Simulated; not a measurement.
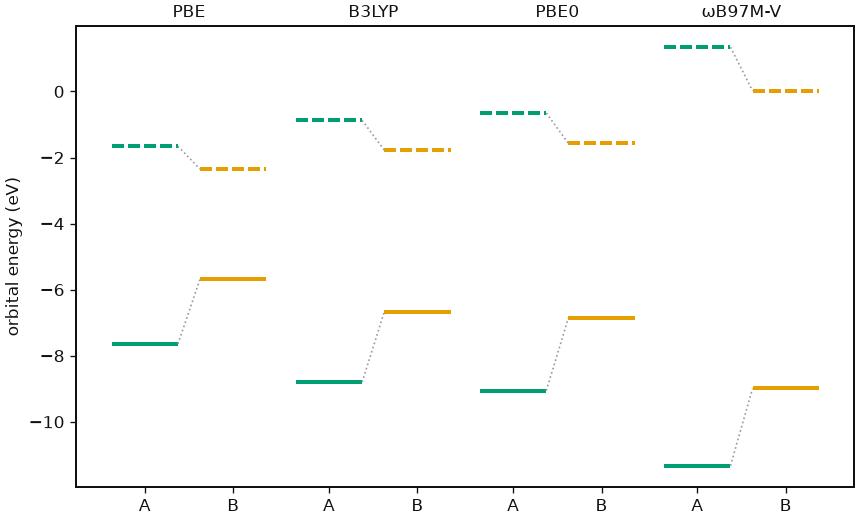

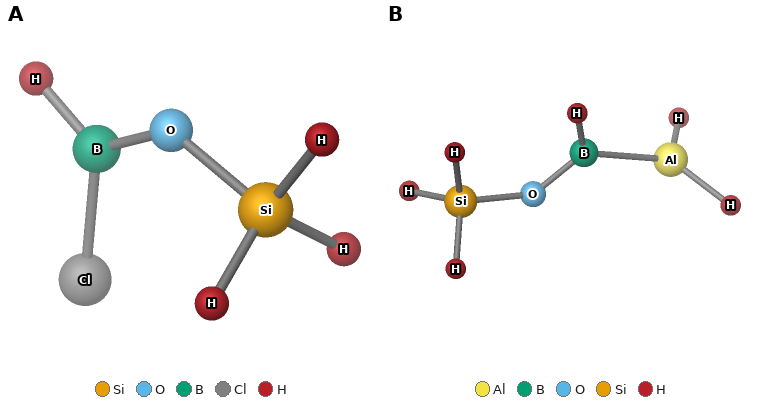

One change: A, BSiH₄OCl (SMILES [SiH3]OBCl), becomes B, AlBSiH₆O (SMILES [AlH2][BH]O[SiH3]). Cl on B is replaced by AlH₂. HOMO (solid) and LUMO (dashed) computed in def2-TZVPP at PBE0-D4/def2-TZVP geometries, both minima by their frequencies, gas phase. Empty levels above zero depend strongly on the basis.

What does the change do to HOMO and LUMO?

Answer. PBE: the HOMO rises by 1.96 eV, the LUMO falls by 0.70 eV, and the separation goes from 5.98 to 3.33 eV. B3LYP: the HOMO rises by 2.12 eV, the LUMO falls by 0.90 eV, and the separation goes from 7.92 to 4.90 eV. PBE0: the HOMO rises by 2.20 eV, the LUMO falls by 0.92 eV, and the separation goes from 8.40 to 5.28 eV. ωB97M-V: the HOMO rises by 2.34 eV, the LUMO falls by 1.32 eV, and the separation goes from 12.67 to 9.01 eV.

Do the functionals agree on the effect?

Answer. They agree on the direction for both levels; the HOMO shift lies between 1.96 and 2.34 eV and the LUMO shift between −1.32 and −0.70 eV, while the separations themselves differ by up to 6.7 eV between functionals.

Known limits of this run: one conformer of each flexible molecule.
